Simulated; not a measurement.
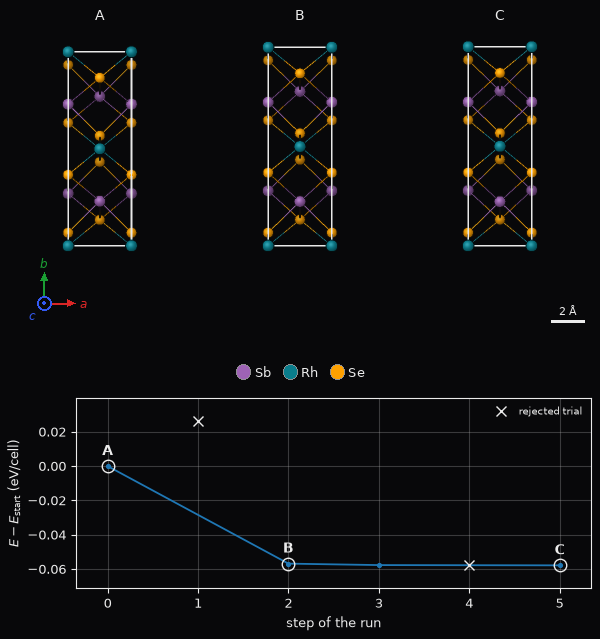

Frames of a relaxation of crystalline SbRhSe₃ (built on the NaFeF3-63 type type), marked on the history of the run. Style: ball-and-stick. Shown: the conventional cell (2 times the calculation's cell), along the c axis. Lengths and directions refer to the drawn axes.

All numbers below come from DFT, r2SCAN+rVV10, plane waves, PAW.

Input
```yaml
crystal:
  lattice:
    - [1.9222155601, -5.8866156993, 0.0]
    - [1.9222155601, 5.8866156993, 0.0]
    - [0.0, 0.0, 9.2531170279]
  atoms:
    - { symbol: Sb, position: [0.2697285428, 0.7302714572, 0.75] }
    - { symbol: Sb, position: [0.7302714572, 0.2697285428, 0.25] }
    - { symbol: Rh, position: [0.0, 0.0, 0.0] }
    - { symbol: Rh, position: [0.0, 0.0, 0.5] }
    - { symbol: Se, position: [0.932391983, 0.067608017, 0.75] }
    - { symbol: Se, position: [0.067608017, 0.932391983, 0.25] }
    - { symbol: Se, position: [0.3661302065, 0.6338697935, 0.0352261834] }
    - { symbol: Se, position: [0.6338697935, 0.3661302065, 0.9647738166] }
    - { symbol: Se, position: [0.3661302065, 0.6338697935, 0.4647738166] }
    - { symbol: Se, position: [0.6338697935, 0.3661302065, 0.5352261834] }
kpoints:
  mp_grid: { grid: [6, 6, 4] }
hamiltonian:
  xc: r2scan
  dispersion: rvv10
scf:
  occupations: { method: fermi_dirac, width: 0.03 }
relax:
  f_tol: 0.01
  cell: {}
  max_steps: 120
output:
  write_density: true
  write_potential: true
  elf: true
  volumetric_format: npy
```

Run as
```bash
dft run input.yaml --threads 4 --pin off --max-ram 4608MiB --backend cpu --events-out ev --progress --plain --runs-dir out
```

What happens along the run?

The run was cut off at its time limit before the relaxation converged, so the last structure is only a point on the way. The energy falls by 57.8 meV per cell of the calculation in 3 accepted moves (5 points after the start). The largest force component goes from 0.21 to 0.0046 eV/Å. The pressure goes from 1.86 to −0.02 GPa. The line search rejected the trial steps at points 1, 4 of the run. The largest moves relative to the cell, 0.096 Å, are those of Sb1 and Sb2. Sb2 goes along +b. Largest moves by element: Sb 0.096 Å, Se 0.028 Å. Rh stays in place. The volume changes by +3.3 %, with a 3.844 → 3.861 Å (+0.4 %), b 11.773 → 12.083 Å (+2.6 %), c 9.253 → 9.269 Å (+0.2 %). Some distances before and after: Sb1–Se10 3.194 → 3.279 Å, Rh3–Se7 2.507 → 2.526 Å, Sb1–Se5 2.713 → 2.699 Å, Rh3–Se5 2.446 → 2.452 Å. The space group stays Cmcm (No. 63). The run took 7.6 min on 4 threads of Intel(R) Xeon(R) Processor @ 2.50GHz (Skylake/Cascade Lake) (shared host), peak memory 2.2 GiB. From step 0 to 2: Sb atoms move most (0.09 Å), volume +3.3 %, energy −56.8 meV per cell of the calculation. From step 2 to 5: energy −1.0 meV per cell of the calculation.
